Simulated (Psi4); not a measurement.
# BClH2 (SMILES BCl): SVWN-RPA/6-31G(d) (density fitting, Cartesian functions)

We compute a short trajectory of BClH2. 

Program for the calculation: Psi4 1.11.

## Step 1: The structure to begin with

BClH2: 4 atoms, total charge 0, spin state singlet. SMILES: `BCl`. The shape is that of a PBE0-D4/def2-TZVP optimisation. The run starts from this shape.

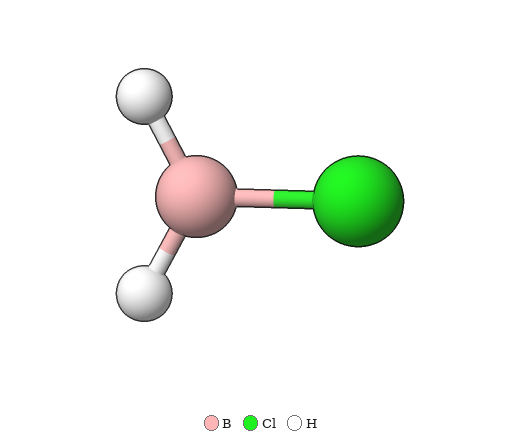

Viewed from a chosen angle; boron pink, chlorine green, hydrogen white.

## Step 2: A short trajectory at SVWN-RPA/6-31G(d) (density fitting, Cartesian functions)

The input, run_ase.py:

```python
import numpy as np
from ase.calculators.psi4 import Psi4
from ase import Atoms
from ase import units
from ase.md.velocitydistribution import MaxwellBoltzmannDistribution, Stationary
from ase.md.verlet import VelocityVerlet

mol = Atoms(['B', 'Cl', 'H', 'H'], positions=[
    [-0.116700, 0.021700, -0.075300],
    [1.365000, -0.395300, 0.721200],
    [-1.106200, -0.559500, 0.240400],
    [-0.086600, 0.872800, -0.906600],
])
calc = Psi4(atoms=mol, method='svwn', basis='6-31G*', memory='1600MB', num_threads=1, charge=0, multiplicity=1, label='psi4-calc')
mol.calc = calc

MaxwellBoltzmannDistribution(mol, temperature_K=1000.0, rng=np.random.default_rng(746))
Stationary(mol)
dyn = VelocityVerlet(mol, 0.5 * units.fs)
def show():
    ep, ek = mol.get_potential_energy(), mol.get_kinetic_energy()
    print(f'step {dyn.nsteps:3d}  Epot {ep:14.6f}  Ekin {ek:9.6f}  Etot {ep + ek:14.6f} eV  T {mol.get_temperature():7.1f} K')
dyn.attach(show)
dyn.run(25)
```

On the command line:

```bash
$ python run_ase.py
```

psi4-calc.dat:

```text
gradient() will perform analytic gradient computation.

   => Loading Basis Set <=

    Name: 6-31G*
    Role: ORBITAL
    Keyword: BASIS

         ---------------------------------------------------------
                                   SCF
                              RKS Reference
                        1 Threads,   1525 MiB Core
         ---------------------------------------------------------

  ==> Geometry <==

    Molecular point group: c1
    Full point group: C1

    Geometry (in Angstrom), charge = 0, multiplicity = 1:

       Center              X                  Y                   Z               Mass
    ------------   -----------------  -----------------  -----------------  -----------------
         B           -1.077051484080     0.325281257872    -0.562763362979    11.009305360000
         CL           0.428285076152    -0.135019608442     0.214090368051    34.968852682000
         H           -2.040917403185    -0.232590327384    -0.207582524030     1.007825032230
         H           -1.053914494665     1.364096357213    -1.073255708086     1.007825032230

  Running in c1 symmetry.

  Rotational constants: A =      7.64493  B =      0.52067  C =      0.48897 [cm^-1]
  Rotational constants: A = 229189.21114  B =  15609.37035  C =  14658.86707 [MHz]
  Nuclear repulsion =   37.659335752521450

  Charge       = 0
  Multiplicity = 1
  Electrons    = 24
  Nalpha       = 12
  Nbeta        = 12

  ==> Algorithm <==

  SCF Algorithm Type is DF.
  DIIS enabled.
  MOM disabled.
  Fractional occupation disabled.
  Guess Type is SAD.
  Energy threshold   = 1.00e-08
  Density threshold  = 1.00e-08
  Integral threshold = 1.00e-12

  ==> Primary Basis <==

  Basis Set: 6-31G*
    Blend: 6-31G*
    Number of shells: 18
    Number of basis functions: 38
    Number of Cartesian functions: 38
    Spherical Harmonics?: false
    Max angular momentum: 2

  ==> DFT Potential <==

   => LibXC <=

[... 42 lines left out ...]
    Weights Tolerance      =       1.00E-15
[... 56 lines left out ...]
   @DF-RKS iter SAD:  -484.66253240962465   -4.84663e+02   0.00000e+00
[... 1 line left out ...]
   @DF-RKS iter   2:  -484.84737050316875    7.34566e-03   8.65648e-03 DIIS/ADIIS
[... 1 line left out ...]
   @DF-RKS iter   4:  -484.92236564350293   -4.12331e-03   5.62956e-04 DIIS/ADIIS
[... 1 line left out ...]
   @DF-RKS iter   6:  -484.92266783615622   -8.67461e-06   1.20712e-05 DIIS
[... 1 line left out ...]
   @DF-RKS iter   8:  -484.92266798308998   -2.30807e-09   4.14321e-07 DIIS
[... 1 line left out ...]
   @DF-RKS iter  10:  -484.92266798323232   -6.48015e-12   1.02522e-08 DIIS
[... 1 line left out ...]
  Energy and wave function converged.
[... 30 lines left out ...]
  @DF-RKS Final Energy:  -484.92266798323237
[... 4 lines left out ...]
    One-Electron Energy =                -743.9662729946086301
[... 1 line left out ...]
    DFT Exchange-Correlation Energy =     -31.6725497934630340
[... 1 line left out ...]
    VV10 Nonlocal Energy =                  0.0000000000000000
[... 15 lines left out ...]
 Dipole X            :          2.0544515           -2.2662409           -0.2117894
[... 1 line left out ...]
 Dipole Z            :          0.6924797           -0.8600499           -0.1675702
[... 24 lines left out ...]
  Nuclear repulsion =   37.659335752521450

  ==> Basis Set <==

  Basis Set: 6-31G*
    Blend: 6-31G*
    Number of shells: 18
    Number of basis functions: 38
    Number of Cartesian functions: 38
    Spherical Harmonics?: false
    Max angular momentum: 2

  ==> DFJKGrad: Density-Fitted SCF Gradients <==

    Gradient:                    1
    J tasked:                  Yes
    K tasked:                   No
    wK tasked:                  No
    Integrals threads:           1
    Memory [MiB]:             1144
    Schwarz Cutoff:          1E-12
    Fitting Condition:       1E-10

   => Auxiliary Basis Set <=

  Basis Set: (6-31G* AUX)
    Blend: CC-PVDZ-JKFIT
    Number of shells: 78
    Number of basis functions: 261
    Number of Cartesian functions: 261
    Spherical Harmonics?: false
    Max angular momentum: 3

  ==> DFT Potential <==

   => LibXC <=

    Version 7.1.2

   => Composite Functional: SVWN <=

    Slater exchange
    Vosko, Wilk & Nusair (VWN5_RPA)

    Deriv               =              1
    GGA                 =          FALSE
    Meta                =          FALSE

    Exchange Hybrid     =          FALSE
    MP2 Hybrid          =          FALSE

   => Exchange Functionals <=

    1.0000         XC_LDA_X

   => Correlation Functionals <=

    1.0000   XC_LDA_C_VWN_RPA

   => LibXC Density Thresholds  <==

    XC_LDA_C_VWN_RPA:  1.00E-15
    XC_LDA_X:  1.00E-15

   => Molecular Quadrature <=

    Radial Scheme          =       TREUTLER
    Pruning Scheme         =           NONE
    Nuclear Scheme         =       TREUTLER

    Blocking Scheme        =         OCTREE
    BS radius alpha        =              1
    Pruning alpha          =              1
    Radial Points          =             75
    Spherical Points       =            302
    Total Points           =          85451
    Total Blocks           =            698
    Max Points             =            256
    Max Functions          =             38
    Weights Tolerance      =       1.00E-15

  -Total Gradient:
     Atom            X                  Y                   Z
    ------   -----------------  -----------------  -----------------
       1       -0.020252516974     0.000068539367    -0.030643439341
       2        0.006627999697     0.002313386685     0.008074508455
       3        0.012853604664     0.013013753460     0.003409556552
       4        0.000776017543    -0.015400468875     0.019159225175

	total time  =          0 seconds =       0.00 minutes
```

Standard output:

```text
step   0  Epot  -13195.557438  Ekin  0.383328  Etot  -13195.174111 eV  T   741.4 K
step   1  Epot  -13195.555011  Ekin  0.381076  Etot  -13195.173936 eV  T   737.0 K
step   2  Epot  -13195.534076  Ekin  0.360490  Etot  -13195.173586 eV  T   697.2 K
step   3  Epot  -13195.499586  Ekin  0.326410  Etot  -13195.173176 eV  T   631.3 K
step   4  Epot  -13195.457633  Ekin  0.284848  Etot  -13195.172785 eV  T   550.9 K
step   5  Epot  -13195.414197  Ekin  0.241744  Etot  -13195.172453 eV  T   467.6 K
step   6  Epot  -13195.374441  Ekin  0.202243  Etot  -13195.172198 eV  T   391.2 K
step   7  Epot  -13195.342371  Ekin  0.170344  Etot  -13195.172027 eV  T   329.5 K
step   8  Epot  -13195.320683  Ekin  0.148738  Etot  -13195.171945 eV  T   287.7 K
step   9  Epot  -13195.310663  Ekin  0.138705  Etot  -13195.171957 eV  T   268.3 K
step  10  Epot  -13195.312094  Ekin  0.140023  Etot  -13195.172071 eV  T   270.8 K
step  11  Epot  -13195.323165  Ekin  0.150874  Etot  -13195.172291 eV  T   291.8 K
step  12  Epot  -13195.340440  Ekin  0.167828  Etot  -13195.172612 eV  T   324.6 K
step  13  Epot  -13195.359008  Ekin  0.186001  Etot  -13195.173006 eV  T   359.7 K
step  14  Epot  -13195.372984  Ekin  0.199573  Etot  -13195.173411 eV  T   386.0 K
step  15  Epot  -13195.376566  Ekin  0.202846  Etot  -13195.173720 eV  T   392.3 K
step  16  Epot  -13195.365719  Ekin  0.191928  Etot  -13195.173791 eV  T   371.2 K
step  17  Epot  -13195.340262  Ekin  0.166752  Etot  -13195.173510 eV  T   322.5 K
step  18  Epot  -13195.305464  Ekin  0.132590  Etot  -13195.172875 eV  T   256.4 K
step  19  Epot  -13195.271787  Ekin  0.099703  Etot  -13195.172085 eV  T   192.8 K
step  20  Epot  -13195.251710  Ekin  0.080216  Etot  -13195.171494 eV  T   155.1 K
step  21  Epot  -13195.254401  Ekin  0.082992  Etot  -13195.171409 eV  T   160.5 K
step  22  Epot  -13195.281208  Ekin  0.109339  Etot  -13195.171869 eV  T   211.5 K
step  23  Epot  -13195.325100  Ekin  0.152482  Etot  -13195.172618 eV  T   294.9 K
step  24  Epot  -13195.374392  Ekin  0.201080  Etot  -13195.173312 eV  T   388.9 K
step  25  Epot  -13195.417910  Ekin  0.244183  Etot  -13195.173728 eV  T   472.3 K
```

It took 21 s on 1 thread of Intel Xeon 6975P-C (Granite Rapids), shared host; peak memory 0.49 GiB.

The path in brief:

```
step  potential energy change (eV)  largest force (eV/Å)
   0                        0.0000                0.2851
   2                        0.0234                0.9421
   4                        0.0998                1.6911
   6                        0.1830                2.1023
   8                        0.2368                2.2151
  10                        0.2453                2.0551
  12                        0.2170                1.7486
  14                        0.1845                1.8029
  16                        0.1917                2.3037
  18                        0.2520                3.1514
  20                        0.3057                3.6436
  22                        0.2762                3.2174
  24                        0.1830                2.2484
  25                        0.1395                1.8888
```

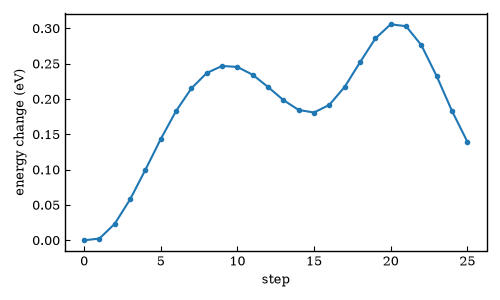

Energy along the run.

## Step 3: Results

At SVWN-RPA/6-31G* (density fitting, Cartesian functions):

| quantity | value |
| --- | --- |
| potential energy of the last frame | -484.92267 Eh |
